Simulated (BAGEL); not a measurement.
# BSiH4Cl (SMILES [SiH3]BCl) at HF/STO-3G (density fitting with qzvpp-jkfit)

What is the vertical singlet–triplet gap of BSiH4Cl at HF/STO-3G (density fitting with qzvpp-jkfit)? 

The results are computed with BAGEL 1.2.2.

12 further runs of the same task are left out: 12 set aside as unsound or not needed.

## Step 1: The molecule

BSiH4Cl has 7 atoms, charge 0, and is taken as a singlet. SMILES: `[SiH3]BCl`. Geometry: relaxed at GFN2-xTB.

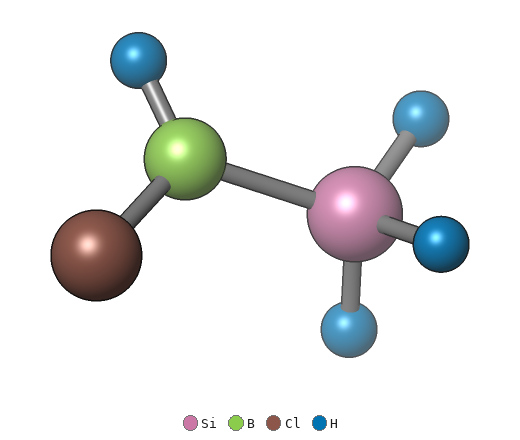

The structure, seen from a chosen angle (silicon pink, boron green, chlorine brown, hydrogen blue).

## Step 2: The energy at HF/STO-3G (density fitting with qzvpp-jkfit)

The input, input.json:

```json
{ "bagel" : [

{
  "title" : "molecule",
  "basis" : "sto-3g",
  "df_basis" : "qzvpp-jkfit",
  "angstrom" : "true",
  "geometry" : [
    { "atom" : "Si", "xyz" : [      -0.613170,       0.476560,      -0.272370 ] },
    { "atom" : "B", "xyz" : [       0.860710,      -0.571180,       0.529800 ] },
    { "atom" : "Cl", "xyz" : [       1.555910,      -1.860250,      -0.325120 ] },
    { "atom" : "H", "xyz" : [      -1.798580,      -0.345720,      -0.552330 ] },
    { "atom" : "H", "xyz" : [      -0.238210,       1.089150,      -1.554060 ] },
    { "atom" : "H", "xyz" : [      -1.081290,       1.578010,       0.576980 ] },
    { "atom" : "H", "xyz" : [       1.314620,      -0.366560,       1.597100 ] }
  ]
},

{
  "title" : "hf"
},

{
  "title" : "print",
  "file" : "orbitals.molden",
  "orbitals" : "true"
}

]}
```

Command:

```
$ BAGEL_NUM_THREADS=1 BAGEL input.json > input.out
```

Log:

```text
* using 1 threads per process

  ===============================================================
  ===============================================================

  *** Geometry ***

  { "atom" : "Si", "xyz" : [     -1.158723,      0.900568,     -0.514705 ] },
  { "atom" : "B", "xyz" : [      1.626506,     -1.079374,      1.001177 ] },
  { "atom" : "Cl", "xyz" : [      2.940244,     -3.515363,     -0.614388 ] },
  { "atom" : "H", "xyz" : [     -3.398824,     -0.653316,     -1.043752 ] },
  { "atom" : "H", "xyz" : [     -0.450152,      2.058195,     -2.936748 ] },
  { "atom" : "H", "xyz" : [     -2.043342,      2.982007,      1.090334 ] },
  { "atom" : "H", "xyz" : [      2.484272,     -0.692698,      3.018082 ] },

  Number of auxiliary basis functions:      403

  Since a DF basis is specified, we compute 2- and 3-index integrals:
    o Being stored without compression. Storage requirement is 0.002 GB

  Number of basis functions:       27
  Number of electrons      :       40

    * METHOD: MOLECULE                             0.11

  *** RHF ***

  === Nuclear Repulsion ===
   119.2285578678

      * DIIS with orbital gradients will be used.

  === RHF iteration (sto-3g) ===
      0       -766.84772972          0.01252004           0.01
      1       -766.90081951          0.00302496           0.01
      2       -766.90380381          0.00073424           0.01
      3       -766.90405364          0.00005848           0.01
      4       -766.90405515          0.00002020           0.01
      5       -766.90405539          0.00000420           0.01
      6       -766.90405540          0.00000073           0.01
      7       -766.90405540          0.00000007           0.01
      8       -766.90405540          0.00000001           0.01
      9       -766.90405540          0.00000000           0.01
    * SCF iteration converged.

    * Permanent dipole moment:
           (    0.176313,    -0.365313,    -0.276249) a.u.

    * METHOD: HF                                   0.18

    * METHOD: PRINT                                0.00

  ===============================================================
```

It took 0.62 s on 1 thread of Intel Xeon Platinum 8488C (Sapphire Rapids), shared host; peak memory 0.08 GiB.

## Step 3: The triplet, same level

The input, calc.json:

```json
{ "bagel": [

{
  "title": "molecule",
  "basis": "sto-3g",
  "df_basis": "qzvpp-jkfit",
  "angstrom": "true",
  "geometry": [
    { "atom": "Si", "xyz": [      -0.613170,       0.476560,      -0.272370 ] },
    { "atom": "B", "xyz": [       0.860710,      -0.571180,       0.529800 ] },
    { "atom": "Cl", "xyz": [       1.555910,      -1.860250,      -0.325120 ] },
    { "atom": "H", "xyz": [      -1.798580,      -0.345720,      -0.552330 ] },
    { "atom": "H", "xyz": [      -0.238210,       1.089150,      -1.554060 ] },
    { "atom": "H", "xyz": [      -1.081290,       1.578010,       0.576980 ] },
    { "atom": "H", "xyz": [       1.314620,      -0.366560,       1.597100 ] }
  ]
},

{
  "title": "uhf",
  "nopen": 2
},

{
  "title": "print",
  "file": "orbitals.molden",
  "orbitals": "true"
}

]}
```

Command:

```
$ BAGEL_NUM_THREADS=1 BAGEL calc.json > calc.out
```

Log:

```text
* using 1 threads per process

  ===============================================================
  ===============================================================

  *** Geometry ***

  { "atom" : "Si", "xyz" : [     -1.158723,      0.900568,     -0.514705 ] },
  { "atom" : "B", "xyz" : [      1.626506,     -1.079374,      1.001177 ] },
  { "atom" : "Cl", "xyz" : [      2.940244,     -3.515363,     -0.614388 ] },
  { "atom" : "H", "xyz" : [     -3.398824,     -0.653316,     -1.043752 ] },
  { "atom" : "H", "xyz" : [     -0.450152,      2.058195,     -2.936748 ] },
  { "atom" : "H", "xyz" : [     -2.043342,      2.982007,      1.090334 ] },
  { "atom" : "H", "xyz" : [      2.484272,     -0.692698,      3.018082 ] },

  Number of auxiliary basis functions:      403

  Since a DF basis is specified, we compute 2- and 3-index integrals:
    o Being stored without compression. Storage requirement is 0.002 GB

  Number of basis functions:       27
  Number of electrons      :       40

    * METHOD: MOLECULE                             0.11

  *** Open-shell HF ***

  === Nuclear Repulsion ===
   119.2285578678

      * DIIS with orbital gradients will be used.

  === UHF iteration (sto-3g) ===
      0       -766.67832676          0.01938685           0.03
      1       -766.72083092          0.00526533           0.02
      2       -766.72431071          0.00175568           0.03
      3       -766.72491068          0.00067737           0.03
      4       -766.72504472          0.00034658           0.03
      5       -766.72511754          0.00013642           0.03
      6       -766.72512950          0.00005010           0.03
      7       -766.72513100          0.00002565           0.03
      8       -766.72513142          0.00000852           0.03
      9       -766.72513147          0.00000416           0.03
     10       -766.72513148          0.00000215           0.03
     11       -766.72513148          0.00000052           0.03
     12       -766.72513148          0.00000020           0.03
     13       -766.72513148          0.00000010           0.03
     14       -766.72513148          0.00000006           0.03
     15       -766.72513148          0.00000003           0.03
     16       -766.72513148          0.00000001           0.03
     17       -766.72513148          0.00000001           0.03
    * SCF iteration converged.

    * S^2 (UHF) is 2.0061

    * Permanent dipole moment:
           (    0.875555,    -0.866866,     0.103950) a.u.

    * METHOD: UHF                                  0.55

    * METHOD: PRINT                                0.00

  ===============================================================
```

Wall time 0.97 s (1 thread of Intel Xeon Platinum 8488C (Sapphire Rapids), shared host); peak memory 0.08 GiB.

## Step 4: Outcome

At HF/STO-3G (density fitting with qzvpp-jkfit):

| quantity | value |
| --- | --- |
| singlet: total energy | -766.90406 Eh |
| singlet: dipole moment | 1.25 D |
| singlet: HOMO energy | -9.47 eV |
| singlet: LUMO energy | 5.46 eV |
| singlet: HOMO–LUMO gap | 14.93 eV |
| triplet: total energy | -766.72513 Eh |
| triplet: dipole moment | 3.14 D |
| triplet: ⟨S²⟩ | 2.006 |
| vertical energy of the triplet above the singlet | 4.869 eV |

In words: At this shape the triplet lies 4.87 eV (470 kJ/mol) above the singlet. In a minimal basis such a difference can be off by several eV, whatever the method.
